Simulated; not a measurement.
# Thickness series of a CoSi2/CaF2/CoSi2 junction, part 3 of 6

How fast does the current through CoSi2/CaF2/CoSi2 fall with each added layer? Both electrodes are CoSi2 fluorite(111) turned by 180 degrees (type B); the barrier is CaF2 fluorite(111) (whole trilayers). In the first transport cell, after relaxation, the nearest pair of electrode and barrier is Si–F at 2.73 Å, along the normal, too long for a bond, at the lower face and Si–F at 2.73 Å, along the normal, too long for a bond, at the upper one. A gap without bonds adds to the barrier. All share a net of side 3.79 Å, which strains the lower electrode by +0.0 % and the barrier by -2.7 %, against typed lattice constants near PBE's. The first steps treat the bulk electrodes alone.

PBE DFT, plane waves, PAW files (the session's first sound run).

So far. Step 3 (Relaxation): The largest force component on a free atom ends at 0.017 eV/Å. The work functions of the outer faces are 5.22 and 5.22 eV.

## 4. T(E) of the junction

This step: PBE DFT, plane waves, PAW files; ballistic transmission by layer matching between semi-infinite leads.

System of this step: CoSi2/CaF2/CoSi2. The cell holds 61 atoms: 18 Co, 34 Si, 6 F and 3 Ca. Cell: a = 3.790 Å, b = 3.790 Å, c = 78.466 Å, α = 90.0°, β = 90.0°, γ = 120.0°. Regions: left electrode, 26 atoms (9 Co and 17 Si); barrier, 9 atoms (6 F and 3 Ca); right electrode, 26 atoms (17 Si and 9 Co). Vacuum lies along c.

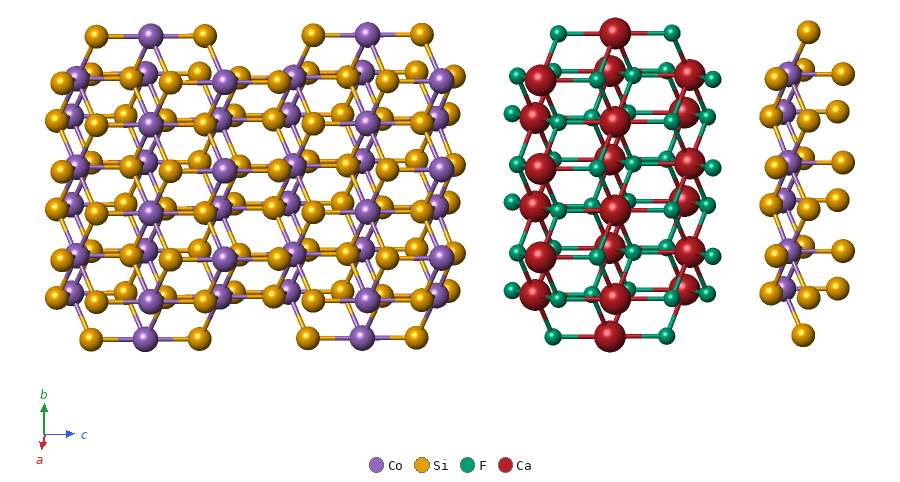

The cell of this step (cobalt purple, silicon orange, fluorine teal, calcium red). Drawn is a stretch of 34 Å of the 64 Å that the atoms span along c, seen along the normal of the bc plane, with neighbouring cells across it.

The relaxed core is set between ideal electrode layers (this cell holds 9 atomic planes between the electrodes; where that differs from the relaxed slab, whole periods were copied in or cut out without a new relaxation), which the solver continues as semi-infinite leads. A wide energy window on a coarse mesh (12×12) shows where the Fermi level lies against the barrier's bands; the projected density of states shows how far the metals' states reach in.

input.yaml reads:

```yaml
crystal:
  lattice:
    - [3.79, 0.0, 0.0]
    - [-1.895, 3.2822362803, 0.0]
    - [0.0, 0.0, 78.4662297574]
  atoms:
    - { symbol: Co, position: [0.33333333, 0.66666667, 0.0892103523] }
    - { symbol: Si, position: [0.0, 0.0, 0.0990365236] }
    - { symbol: Si, position: [0.33333333, 0.66666667, 0.118785058] }
    - { symbol: Co, position: [0.0, 0.0, 0.1286112293] }
    - { symbol: Si, position: [0.66666667, 0.33333333, 0.1384374006] }
    - { symbol: Si, position: [0.0, 0.0, 0.1581859349] }
    - { symbol: Co, position: [0.66666667, 0.33333333, 0.1680121062] }
    - { symbol: Si, position: [0.33333333, 0.66666667, 0.1778382775] }
    - { symbol: Si, position: [0.66666667, 0.33333333, 0.1975868119] }
    - { symbol: Co, position: [0.33333333, 0.66666667, 0.2074129832] }
    - { symbol: Si, position: [0.0, 0.0, 0.2172391545] }
    - { symbol: Si, position: [0.33333333, 0.66666667, 0.2369876889] }
    - { symbol: Co, position: [0.0, 0.0, 0.2468138602] }
    - { symbol: Si, position: [0.66666667, 0.33333333, 0.2566400314] }
    - { symbol: Si, position: [0.0, 0.0, 0.2763885658] }
    - { symbol: Co, position: [0.66666667, 0.33333333, 0.2862147371] }
    - { symbol: Si, position: [0.33333333, 0.66666667, 0.2960409084] }
    - { symbol: Si, position: [0.66666667, 0.33333333, 0.3157894428] }
    - { symbol: Co, position: [0.33333333, 0.66666667, 0.3256156141] }
    - { symbol: Si, position: [0.0, 0.0, 0.3354417854] }
    - { symbol: Si, position: [0.33333333, 0.66666667, 0.3551903198] }
    - { symbol: Co, position: [0.0, 0.0, 0.365016491] }
    - { symbol: Si, position: [0.66666667, 0.33333333, 0.3748426623] }
    - { symbol: Si, position: [0.0, 0.0, 0.3945911967] }
    - { symbol: Co, position: [0.66666667, 0.33333333, 0.404417368] }
    - { symbol: Si, position: [0.33333333, 0.66666667, 0.4130411798] }
    - { symbol: F, position: [0.33333333, 0.66666667, 0.4477733604] }
    - { symbol: Ca, position: [0.66666667, 0.33333333, 0.4583416518] }
    - { symbol: F, position: [0.0, 0.0, 0.4690591483] }
    - { symbol: F, position: [0.66666667, 0.33333333, 0.4892792036] }
    - { symbol: Ca, position: [0.0, 0.0, 0.4999998699] }
    - { symbol: F, position: [0.33333333, 0.66666667, 0.5107205969] }
    - { symbol: F, position: [0.0, 0.0, 0.530940629] }
    - { symbol: Ca, position: [0.33333333, 0.66666667, 0.5416581295] }
    - { symbol: F, position: [0.66666667, 0.33333333, 0.5522263295] }
    - { symbol: Si, position: [0.66666667, 0.33333333, 0.5869588157] }
    - { symbol: Co, position: [0.33333333, 0.66666667, 0.595582632] }
    - { symbol: Si, position: [0.0, 0.0, 0.6054088033] }
    - { symbol: Si, position: [0.33333333, 0.66666667, 0.6251573377] }
    - { symbol: Co, position: [0.0, 0.0, 0.634983509] }
    - { symbol: Si, position: [0.66666667, 0.33333333, 0.6448096802] }
    - { symbol: Si, position: [0.0, 0.0, 0.6645582146] }
    - { symbol: Co, position: [0.66666667, 0.33333333, 0.6743843859] }
    - { symbol: Si, position: [0.33333333, 0.66666667, 0.6842105572] }
    - { symbol: Si, position: [0.66666667, 0.33333333, 0.7039590916] }
    - { symbol: Co, position: [0.33333333, 0.66666667, 0.7137852629] }
    - { symbol: Si, position: [0.0, 0.0, 0.7236114342] }
    - { symbol: Si, position: [0.33333333, 0.66666667, 0.7433599686] }
    - { symbol: Co, position: [0.0, 0.0, 0.7531861398] }
    - { symbol: Si, position: [0.66666667, 0.33333333, 0.7630123111] }
    - { symbol: Si, position: [0.0, 0.0, 0.7827608455] }
    - { symbol: Co, position: [0.66666667, 0.33333333, 0.7925870168] }
    - { symbol: Si, position: [0.33333333, 0.66666667, 0.8024131881] }
    - { symbol: Si, position: [0.66666667, 0.33333333, 0.8221617225] }
    - { symbol: Co, position: [0.33333333, 0.66666667, 0.8319878938] }
    - { symbol: Si, position: [0.0, 0.0, 0.8418140651] }
    - { symbol: Si, position: [0.33333333, 0.66666667, 0.8615625994] }
    - { symbol: Co, position: [0.0, 0.0, 0.8713887707] }
    - { symbol: Si, position: [0.66666667, 0.33333333, 0.881214942] }
    - { symbol: Si, position: [0.0, 0.0, 0.9009634764] }
    - { symbol: Co, position: [0.66666667, 0.33333333, 0.9107896477] }
kpoints:
  mp_grid: { grid: [8, 8, 1] }
scf:
  occupations: { method: fermi_dirac, width: 0.1 }
  max_iter: 150
hamiltonian:
  xc: pbe
output:
  transmission:
    kmesh: [12, 12]
    e_range: [-2, 3]
    de: 0.1
    leads: [[11, 14], [47, 50]]
  dos: { projected: true, e_range: [-6, 5], de: 0.05 }
  write_potential: true
  write_density: true
  volumetric_format: npy
  elf: true
```

The run is started by

```bash
$ dft run input.yaml --threads 8 --pin off --max-ram 24576MiB --backend cpu --events-out ev --progress --plain --runs-dir out
```

Numbers of over 12 decimals in the logs are rounded to 6 here.

The log of the run:

```text
Warning: the atoms were moved onto the symmetric positions of the space group found under crystal.symmetry.tolerance 1.0e-5 (fractional; no operation is sought that the atoms, as they stand in a round, miss by more than twice it, and no atom is moved by as much as it), and the run uses the moved positions. Before a round's move an operation carried an atom to 2.15e-5 Å from where it should land, the largest such dist [...]
[...]
Crystal: 61 atoms, lattice volume = 976.094 Å³
Basis set: ecut = 420 eV, 19103 PW (Γ)
Bands: 318, of which v1, the nominal top of the filled ones, is band 257 counted from 1 (256 counted from 0)
Symmetry: 12 space group operations
[...]
k-points: 10 of 64
[...]
SCF iter   1: F=—  HF=-124226.048382 eV  |F-HF|=—  |Δ(HF+E_count)|=         —  Δρ=1.14e-2  dr2=2.81e1  ethr=1.77e-3  ⟨swp⟩=8.8  Hψ=16626  notcnv=0  defer=189
[...]
SCF iter  12: F=-124225.818464 eV  HF=-124225.818464 eV  |F-HF|=5.44e-8  |Δ(HF+E_count)|=   2.04e-9  Δρ=1.29e-6  dr2=6.05e-8  ethr=1.95e-11  ⟨swp⟩=18.7  Hψ=15496  notcnv=0
SCF 1 converged in 12 iterations: F = -124225.818464 eV  dr2 = 6.05e-8
[...]
transmission: 142 of 1406 steps passed
transmission: 290 of 1406 steps passed
[...]
transmission: 1406 of 1406 steps passed
WARN: The output density's exchange-correlation potential varies sharply where the density is thin. Do not read a vacuum level from v_tot or v_xc, or from such a field of the output density. On a cell that repeats whose density bears no net charge and no dipole along the vacuum's axis use v_es (v_loc + v_h of the components); under efield.dipole_correction with no amplitude use v_es + v_field, which holds any externa [...]
SCF converged after 12 iterations
Free energy (F): -124225.818464 eV
[...]
Internal energy: -124225.017251 eV  (E = F + TS)
E sigma→0 (E₀):  -124225.417858 eV
Entropy (-TS):   -0.801213 eV (-13.135 meV/atom)
Fermi energy:    8.927509 eV
[...]
--- Band table (eV; the first three rows and the last of 10) ---
  k-point 0: bands = [... 253 lower, 10.4563, 10.6996, 10.7041, 10.8623, 10.8633, 10.9663, 10.9663, 10.9663, ... 57 higher]
  k-point 1: bands = [... 253 lower, 9.9472, 10.1989, 10.1990, 10.3276, 10.3283, 10.4241, 10.4241, 10.6206, ... 57 higher]
  k-point 2: bands = [... 253 lower, 9.1133, 9.3479, 9.3480, 9.4738, 9.4738, 9.7595, 9.7595, 9.8340, ... 57 higher]
  k-point 9: bands = [... 253 lower, 8.3171, 8.3703, 8.3703, 8.4062, 8.4062, 8.4212, 8.4212, 8.4491, ... 57 higher]
--- Transmission ---
  basis      : 109 plane waves across, 74 finite elements along
  points     : 19, standing for a mesh of 12 x 12
  energies   : 51 from -2.000000 to 3.000000 eV about the Fermi level, 0.100000 eV apart; the leads are filled to 0.000000 eV, and channels, transmission and decay are at 0.000000 eV
  crystal 0  : Si2Co1, at the sites [11, 14], period 3.0916 Å, over 25.76 Å; its Hamiltonian steps by up to 7.2 meV
    offset         : up to 0.0000 Å between an atom of the period and one for which it stands
    channels       : 1.270833e0 a spin
    conductance    : none, the energies end too early or step too widely for 300 K: set another output.transmission.e_range or a lower de, or, where they end at an eighth of basis.ecutwfc, a higher one
    slowest decay  : 0.1526 /Å at (0.4167, 0.0833)
[...]
channels       : 1.270833e0 a spin
[...]
slowest decay  : 0.1526 /Å at (0.4167, 0.0833)
  junction   : crystal 0 to crystal 1, 20.91 to 57.55 Å
    transmission   : 1.962598e-7 a spin
[...]
```

Elapsed: 2.7 min, on 8 threads of Arm Neoverse V2, shared host; peak memory 13 GiB; 19 min of CPU time.

This step gave:

```
free energy                                                  : -124225.8185 eV
Fermi energy                                                 : 8.928 eV
level to which the leads are filled                          : 0 eV from the Fermi level
transmission at the energy nearest the Fermi level, one spin : 1.96e-7
channels at the energy nearest the Fermi level, one spin     : 1.271
channels of the upper lead                                   : 1.271
step of the lead's Hamiltonian                               : 7.2 meV
potential step in the upper lead                             : 7.2 meV
```

One spin. Table of transmission, zone mean by energy, zero at the Fermi level:

```csv
energy (eV),"transmission, zone mean"
-2.0000,2.3e-7
-1.8000,2.0e-7
-1.5000,3.1e-8
-1.3000,3.1e-8
-1.0000,6.2e-8
-0.8000,7.1e-8
-0.5000,1.1e-7
-0.3000,2.2e-7
0.0000,2.0e-7
0.2000,1.9e-7
0.5000,2.4e-7
0.7000,3.3e-7
1.0000,2.7e-7
1.2000,5.0e-7
1.5000,1.4e-6
1.7000,2.2e-5
2.0000,1.0e-5
2.2000,1.1e-5
2.5000,5.3e-5
2.7000,0.00332
3.0000,1.1e-4
```

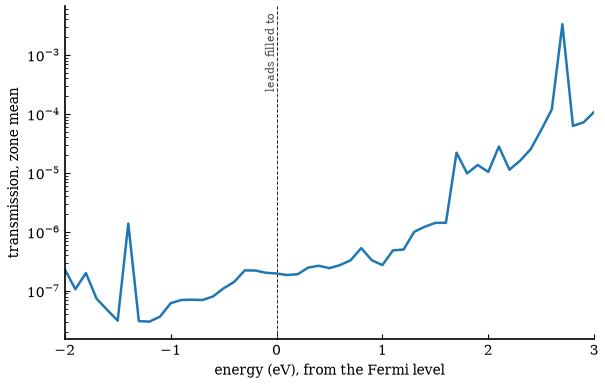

Transmission, zone mean, plotted against energy.

One spin. The open channels, zone mean, lower lead = upper lead by energy, zero at the Fermi level:

```csv
energy (eV),"open channels, zone mean, lower lead = upper lead"
-2.00,1.49
-1.70,2.04
-1.40,0.861
-1.10,1.67
-0.80,1.67
-0.50,1.84
-0.20,1.56
0.00,1.27
0.10,1.23
0.40,1.02
0.60,0.896
0.90,0.597
1.20,0.597
1.50,0.514
1.80,0.882
2.10,1.47
2.40,2.09
2.70,1.35
3.00,0.875
```

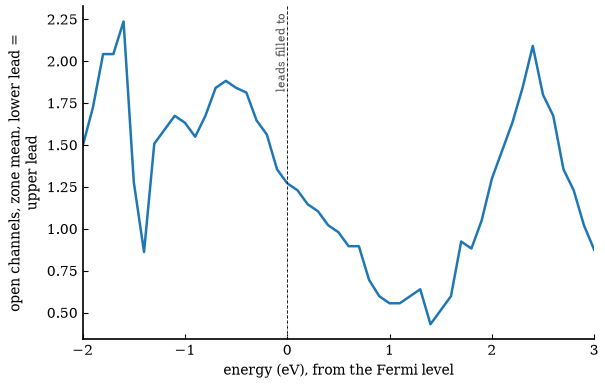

Open channels, zone mean, lower lead = upper lead, plotted against energy.

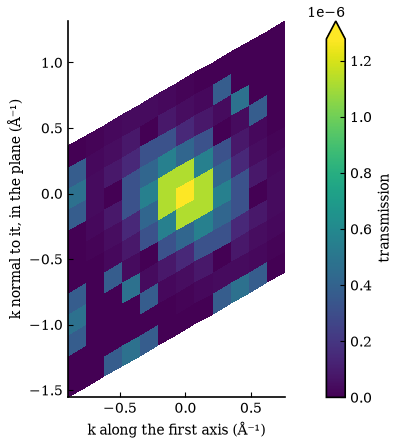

Transmission over k1 and k2. At 0.0000 eV from the Fermi level.

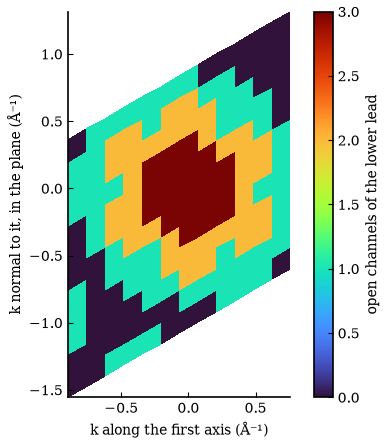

Open channels of the lower lead over k1 and k2. At 0.0000 eV from the Fermi level.

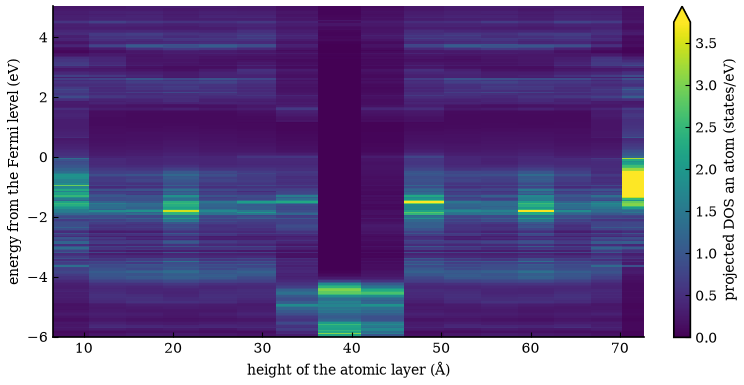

Projected DOS an atom over height of the atomic layer and energy from the Fermi level. Layers: Co Si Si Co Si Si Co Si Si Co Si Si Co Si Si Co Si Si Co Si Si Co Si Si Co Si F Ca F F Ca F F Ca F Si Co Si Si Co Si Si Co Si Si Co Si Si Co Si Si Co Si Si Co Si Si Co Si Si Co; projections on atoms miss part of the total, and the computed bands can run out at the top of the range; a column is the mean of 4 neighbouring layers, the last of those left over.

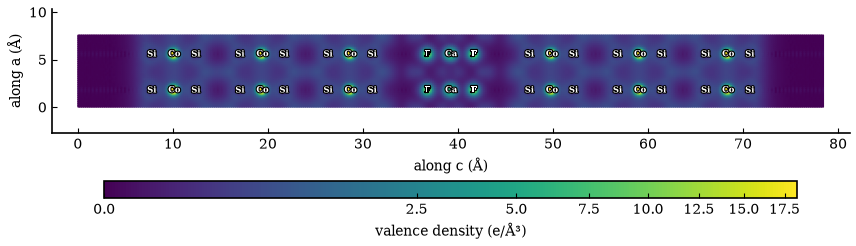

Valence density in the ca plane at fractional y = 0.000, with atoms of Si and Co and F and Ca within 0.2 Å of it. It is the smooth field of the valence electrons, not physical close to the nuclei. The map starts off the cell's origin, so that atoms lie inside it. The colour scale is stretched toward low values.

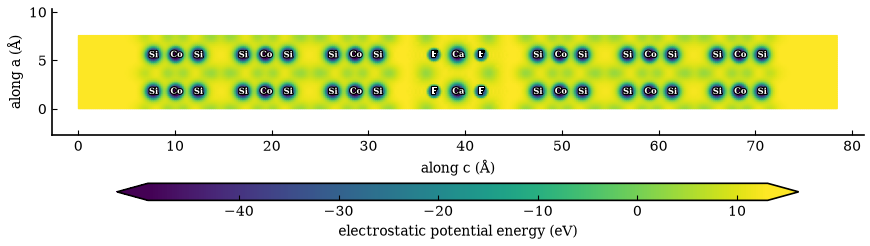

Electrostatic potential energy in the ca plane at fractional y = 0.000, with atoms of Si and Co and F and Ca within 0.2 Å of it. With pseudopotentials it is smooth inside the atoms' cores, unlike the true potential. The map starts off the cell's origin, so that atoms lie inside it.

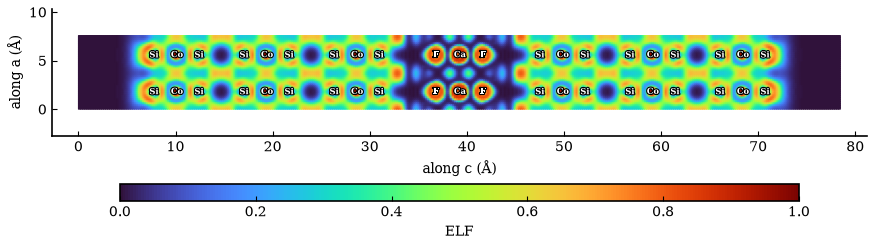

ELF in the ca plane at fractional y = 0.000, with atoms of Si and Co and F and Ca within 0.2 Å of it. It is the smooth field of the valence electrons, not physical close to the nuclei. The map starts off the cell's origin, so that atoms lie inside it.

At the Fermi level the transmission is 2.0e-7, as a zone mean for one spin on this coarse mesh. At the Fermi level the layers of this cell's barrier hold from 2.1e-4 to 0.035 states an eV and atom. In the worse lead the potential repeats within 7.2 meV, which the program lets pass.

(Part 3 of 6 ends here.)

[Logs are printed without paths, hosts, clocks, repeated set-up lines and the standing remarks that a program may print on its own settings, such as how far it seeks lower states.]

[Hosts, paths, dates, database ids (printed as entryN), source tags and the programs' standing remarks are cut or masked in the printed files.]
